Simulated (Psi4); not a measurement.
# Geometry relaxation of F2 (part 1 of 3)

- system: F2
- method: B3LYP/pcseg-1, RKS, dispersion D3(BJ) (Psi4 1.11)

The geometry comes from this level: UFF from SMILES.

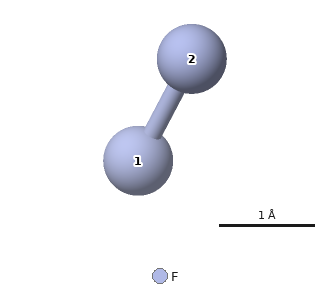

The input geometry (ball-and-stick view, seen at an oblique angle; atoms are numbered from 1 in the order of the input). Bond lengths as drawn: F–F 1.34 Å.

### Results in brief

| quantity | value |
| --- | --- |
| outcome | converged |
| total energy | −199.468020 hartree |
| dispersion energy | −0.000276 hartree |
| basis functions | 28 |
| HOMO | −11.38 eV |
| LUMO | −4.46 eV |
| dipole moment | 0.00 D |
| hardware | 1 thread of Intel Xeon @ 2.50GHz (Skylake/Cascade Lake), 160 GiB of memory available, shared host |
| wall time | 9.3 s |
| peak memory | 0.31 GiB |

### Input file (job.py)
```python
import psi4
from rdkit import Chem
from rdkit.Chem import AllChem

psi4.set_memory(1600000000)
psi4.set_num_threads(1)
psi4.core.set_output_file('psi4.out', False)

rd = Chem.AddHs(Chem.MolFromSmiles('FF'))
AllChem.EmbedMolecule(rd, randomSeed=579)
AllChem.UFFOptimizeMolecule(rd, maxIters=2000)
atoms = '\n'.join(Chem.MolToXYZBlock(rd).splitlines()[2:])
mol = psi4.geometry('0 1\n' + atoms + '')

psi4.set_options({
    'basis': 'pcseg-1',
    'reference': 'rks',
    'geom_maxiter': 60,
})

result, w = psi4.optimize('b3lyp-d3bj', molecule=mol, return_wfn=True)
print(f'total energy {result:.8f} hartree = {result * 27.211386:.5f} eV')
mol.save_xyz_file('final.xyz', False)
```

Launch command:
```bash
python job.py
```

### Log
```
gradient() will perform analytic gradient computation.

   => Loading Basis Set <=

    Name: PCSEG-1
    Role: ORBITAL
    Keyword: BASIS

   => B3LYP-D3(BJ): Empirical Dispersion <=

        s6 =       1.000000
        s8 =       1.988900
        a1 =       0.398100
        a2 =       4.421100

         ---------------------------------------------------------
                                   SCF
                              RKS Reference
                        1 Threads,   1525 MiB Core
         ---------------------------------------------------------

  ==> Geometry <==

    Molecular point group: d2h
    Full point group: D_inf_h

    Geometry (in Angstrom), charge = 0, multiplicity = 1:

       Center              X                  Y                   Z               Mass
    ------------   -----------------  -----------------  -----------------  -----------------
         F            0.668000000000     0.000000000000     0.000000000000    18.998403162730
         F           -0.668000000000    -0.000000000000     0.000000000000    18.998403162730

  Running in d2h symmetry.

  Rotational constants: A = ************  B =      0.99425  C =      0.99425 [cm^-1]
  Rotational constants: A = ************  B =  29806.92530  C =  29806.92530 [MHz]
  Nuclear repulsion =   32.083348850501494

  Charge       = 0
  Multiplicity = 1
  Electrons    = 18
  Nalpha       = 9
  Nbeta        = 9

  ==> Algorithm <==

  SCF Algorithm Type is DF.
  DIIS enabled.
  MOM disabled.
  Fractional occupation disabled.
  Guess Type is SAD.
  Energy threshold   = 1.00e-08
  Density threshold  = 1.00e-08
  Integral threshold = 1.00e-12

  ==> Primary Basis <==

  Basis Set: PCSEG-1
    Blend: PCSEG-1
    Number of shells: 12
    Number of basis functions: 28
    Number of Cartesian functions: 30
    Spherical Harmonics?: true
    Max angular momentum: 2

  ==> DFT Potential <==

   => LibXC <=

    Version 7.1.2

   => Composite Functional: B3LYP-D3BJ2B <=

    B3LYP-d3bj2b Hyb-GGA Exchange-Correlation Functional

    Deriv               =              1
    GGA                 =           TRUE
    Meta                =          FALSE

    Exchange Hybrid     =           TRUE
    MP2 Hybrid          =          FALSE

   => Exchange Functionals <=

    0.0800   Slater exchange
    0.7200         Becke 88

   => Exact (HF) Exchange <=

    0.2000               HF

   => Correlation Functionals <=

    0.1900   Vosko, Wilk & Nusair (VWN5_RPA)
    0.8100   Lee, Yang & Parr

   => LibXC Density Thresholds  <==

    XC_HYB_GGA_XC_B3LYP:  1.00E-15

   => Molecular Quadrature <=

    Radial Scheme          =       TREUTLER
    Pruning Scheme         =           NONE
    Nuclear Scheme         =       TREUTLER

    Blocking Scheme        =         OCTREE
    BS radius alpha        =              1
    Pruning alpha          =              1
    Radial Points          =             75
    Spherical Points       =            302
    Total Points           =          42488
    Total Blocks           =            384
    Max Points             =            255
    Max Functions          =             28
    Weights Tolerance      =       1.00E-15

   => Loading Basis Set <=

    Name: (PCSEG-1 AUX)
    Role: JKFIT
    Keyword: DF_BASIS_SCF

  ==> Integral Setup <==

  DFHelper Memory: AOs need 0.001 GiB; user supplied 1.085 GiB.
  SCF_SUBTYPE=INCORE selected. In-core MEM_DF algorithm will be used.
  Using in-core AOs.

  ==> MemDFJK: Density-Fitted J/K Matrices <==

    J tasked:                   Yes
    K tasked:                   Yes
    wK tasked:                   No
    Memory [MiB]:              1110
    Algorithm:                 Core
    Schwarz Cutoff:           1E-12
    Mask sparsity (%):       0.0000
    Fitting Condition:        1E-10

   => Auxiliary Basis Set <=

  Basis Set: (PCSEG-1 AUX)
    Blend: DEF2-UNIVERSAL-JKFIT
    Number of shells: 50
    Number of basis functions: 154
    Number of Cartesian functions: 186
    Spherical Harmonics?: true
    Max angular momentum: 4

  Cached 100.0% of DFT collocation blocks in 0.033 [GiB].

  Minimum eigenvalue in the overlap matrix is 5.2195772664E-02.
  Reciprocal condition number of the overlap matrix is 2.1089664573E-02.
    Using symmetric orthogonalization.

  ==> Pre-Iterations <==

  SCF Guess: Superposition of Atomic Densities via on-the-fly atomic UHF (no occupation information).

   -------------------------
    Irrep   Nso     Nmo
   -------------------------
     Ag         7       7
     B1g        3       3
     B2g        3       3
     B3g        1       1
     Au         1       1
     B1u        3       3
     B2u        3       3
     B3u        7       7
   -------------------------
    Total      28      28
   -------------------------

  ==> Iterations <==

                           Total Energy        Delta E     RMS |[F,P]|

   @DF-RKS iter SAD:  -199.29469931319036   -1.99295e+02   0.00000e+00
   @DF-RKS iter   1:  -199.45227967186793   -1.57580e-01   1.62121e-02 DIIS/ADIIS
   @DF-RKS iter   2:  -199.46069161263296   -8.41194e-03   7.80922e-03 DIIS/ADIIS
   @DF-RKS iter   3:  -199.46308656589053   -2.39495e-03   9.43991e-04 DIIS/ADIIS
   @DF-RKS iter   4:  -199.46311963003299   -3.30641e-05   3.14981e-04 DIIS/ADIIS
   @DF-RKS iter   5:  -199.46312385523510   -4.22520e-06   3.11961e-06 DIIS
   @DF-RKS iter   6:  -199.46312385563243   -3.97335e-10   8.80029e-08 DIIS
   @DF-RKS iter   7:  -199.46312385563269   -2.55795e-13   1.40830e-09 DIIS
  Energy and wave function converged.

  ==> Post-Iterations <==

   Electrons on quadrature grid:
      Ntotal   =   18.0000016120 ; deviation = 1.612e-06

    Orbital Energies [Eh]
    ---------------------

    Doubly Occupied:

       1B3u  -24.778991     1Ag   -24.778924     2Ag    -1.402227
       2B3u   -1.098946     3Ag    -0.623512     1B1u   -0.562769
       1B2u   -0.562769     1B1g   -0.404012     1B2g   -0.404012

    Virtual:

       3B3u   -0.104894     4B3u    0.855194     2B1u    0.910416
       2B2u    0.910416     2B2g    1.062765     2B1g    1.062765
       4Ag     1.089304     5Ag     1.324141     5B3u    1.896671
       3B2u    2.012493     3B1u    2.012493     1B3g    2.289303
       6Ag     2.289304     7Ag     2.374651     1Au     2.493347
       6B3u    2.493348     3B1g    2.986316     3B2g    2.986316
       7B3u    3.763014

    Final Occupation by Irrep:
             Ag   B1g   B2g   B3g    Au   B1u   B2u   B3u
    DOCC [     3,    1,    1,    0,    0,    1,    1,    2 ]
    NA   [     3,    1,    1,    0,    0,    1,    1,    2 ]
    NB   [     3,    1,    1,    0,    0,    1,    1,    2 ]

  @DF-RKS Final Energy:  -199.46312385563269

   => Energetics <=

    Nuclear Repulsion Energy =             32.0833488505014941
    One-Electron Energy =                -341.8022692805850511
    Two-Electron Energy =                 127.0669073846987516
    DFT Exchange-Correlation Energy =     -16.8108348939411840
    Empirical Dispersion Energy =          -0.0002759163066902
    VV10 Nonlocal Energy =                  0.0000000000000000
    Total Energy =                       -199.4631238556326878

Computation Completed

Properties will be evaluated at   0.000000,   0.000000,   0.000000 [a0]

Properties computed using the SCF density matrix

 Multipole Moments:

 ------------------------------------------------------------------------------------
     Multipole            Electronic (a.u.)      Nuclear  (a.u.)        Total (a.u.)
 ------------------------------------------------------------------------------------

 L = 1.  Multiply by 2.5417464519 to convert [e a0] to [Debye]
 Dipole X            :          0.0000000            0.0000000            0.0000000
 Dipole Y            :          0.0000000            0.0000000            0.0000000
 Dipole Z            :          0.0000000            0.0000000            0.0000000
 Magnitude           :                                                    0.0000000

 ------------------------------------------------------------------------------------

	total time  =          3 seconds =       0.05 minutes

         ------------------------------------------------------------
                                   SCF GRAD
         ------------------------------------------------------------

  ==> Geometry <==

    Molecular point group: d2h
    Full point group: D_inf_h

    Geometry (in Angstrom), charge = 0, multiplicity = 1:

       Center              X                  Y                   Z               Mass
    ------------   -----------------  -----------------  -----------------  -----------------
         F            0.668000000000     0.000000000000     0.000000000000    18.998403162730
         F           -0.668000000000    -0.000000000000     0.000000000000    18.998403162730

  Nuclear repulsion =   32.083348850501494

  ==> Basis Set <==

  Basis Set: PCSEG-1
    Blend: PCSEG-1
    Number of shells: 12
    Number of basis functions: 28
    Number of Cartesian functions: 30
    Spherical Harmonics?: true
    Max angular momentum: 2

  ==> DFJKGrad: Density-Fitted SCF Gradients <==

    Gradient:                    1
    J tasked:                  Yes
    K tasked:                  Yes
    wK tasked:                  No
    Integrals threads:           1
    Memory [MiB]:             1144
    Schwarz Cutoff:          1E-12
    Fitting Condition:       1E-10

   => Auxiliary Basis Set <=

  Basis Set: (PCSEG-1 AUX)
    Blend: DEF2-UNIVERSAL-JKFIT
    Number of shells: 50
    Number of basis functions: 154
    Number of Cartesian functions: 186
    Spherical Harmonics?: true
    Max angular momentum: 4

   => Molecular Quadrature <=

    Radial Scheme          =       TREUTLER
    Pruning Scheme         =           NONE
    Nuclear Scheme         =       TREUTLER

    Blocking Scheme        =         OCTREE
    BS radius alpha        =              1
    Pruning alpha          =              1
    Radial Points          =             75
    Spherical Points       =            302
    Total Points           =          42488
    Total Blocks           =            384
    Max Points             =            255
    Max Functions          =             28
    Weights Tolerance      =       1.00E-15

  -Total Gradient:
     Atom            X                  Y                   Z
    ------   -----------------  -----------------  -----------------
       1       -0.070080858028    -0.000000000000     0.000000000000
       2        0.070080858028     0.000000000000     0.000000000000

	total time  =          0 seconds =       0.00 minutes

    			-----------------------------------------

    			 OPTKING 3.0: for geometry optimizations

    			        with contributions from

    			-----------------------------------------

	                            ===> Fragment 1 <==

	 Z (Atomic Numbers)          Masses                          Geom
	       9.000000            18.998403          1.26233705  0.00000000  0.00000000
	       9.000000            18.998403         -1.26233705 -0.00000000  0.00000000

	 - Coordinate -           - BOHR/RAD -       - ANG/DEG -
	 R(1,2)           =         2.524674           1.336000

	        --- Internal Coordinate Step in ANG or DEG, aJ/ANG or AJ/DEG ---
	-------------------------------------------------------------------------------
	           Coordinate      Previous         Force          Change          New
	           ----------      --------        ------          ------        ------
	               R(1,2)       1.33600        0.57738        0.06292       1.39892
	-------------------------------------------------------------------------------

	                                 ==> Convergence Check <==

	Measures of convergence in internal coordinates in au.

	Criteria marked as inactive (o), active & met (*), and active & unmet ( ).

	----------------------------------------------------------------------------------------------~
	   Step    Total Energy     Delta E     Max Force     RMS Force      Max Disp      RMS Disp   ~
	----------------------------------------------------------------------------------------------~
	  Convergence Criteria     1.00e-06 *    3.00e-04 *             o    1.20e-03 *             o~
	----------------------------------------------------------------------------------------------~
	     1    -199.46312386   -1.99e+02      7.01e-02      7.01e-02 o    1.19e-01      1.19e-01 o  ~
	----------------------------------------------------------------------------------------------

Next Geometry in Ang
	Fragment 1 (Ang)

	    F   0.6994580019   0.0000000000   0.0000000000
	    F  -0.6994580019  -0.0000000000   0.0000000000

    Structure for next step:
    Molecular point group: d2h
    Full point group: D_inf_h

    Geometry (in Angstrom), charge = 0, multiplicity = 1:

    F            0.699458001923     0.000000000000     0.000000000000
    F           -0.699458001923    -0.000000000000     0.000000000000

gradient() will perform analytic gradient computation.

  ==> Geometry <==

    Molecular point group: d2h
    Full point group: D_inf_h

    Geometry (in Angstrom), charge = 0, multiplicity = 1:

       Center              X                  Y                   Z               Mass
    ------------   -----------------  -----------------  -----------------  -----------------
         F            0.699458001923     0.000000000000     0.000000000000    18.998403162730
         F           -0.699458001923    -0.000000000000     0.000000000000    18.998403162730

  Running in d2h symmetry.

  Rotational constants: A = ************  B =      0.90683  C =      0.90683 [cm^-1]
  Rotational constants: A = ************  B =  27186.09425  C =  27186.09425 [MHz]
  Nuclear repulsion =   30.640405818817801

  Charge       = 0
  Multiplicity = 1
  Electrons    = 18
  Nalpha       = 9
  Nbeta        = 9

  ==> Algorithm <==

  SCF Algorithm Type is DF.
  DIIS enabled.
  MOM disabled.
  Fractional occupation disabled.
  Guess Type is READ.
  Energy threshold   = 1.00e-08
  Density threshold  = 1.00e-08
  Integral threshold = 1.00e-12

   => Molecular Quadrature <=

    Radial Scheme          =       TREUTLER
    Pruning Scheme         =           NONE
    Nuclear Scheme         =       TREUTLER

    Blocking Scheme        =         OCTREE
    BS radius alpha        =              1
    Pruning alpha          =              1
    Radial Points          =             75
    Spherical Points       =            302
    Total Points           =          42496
    Total Blocks           =            382
    Max Points             =            256
    Max Functions          =             28
    Weights Tolerance      =       1.00E-15

   => Loading Basis Set <=

    Name: PCSEG-1
    Role: ORBITAL
    Keyword: BASIS

  Reading orbitals from file scr/psi4.default.2221599.180.npy, no projection.

  ==> MemDFJK: Density-Fitted J/K Matrices <==
```
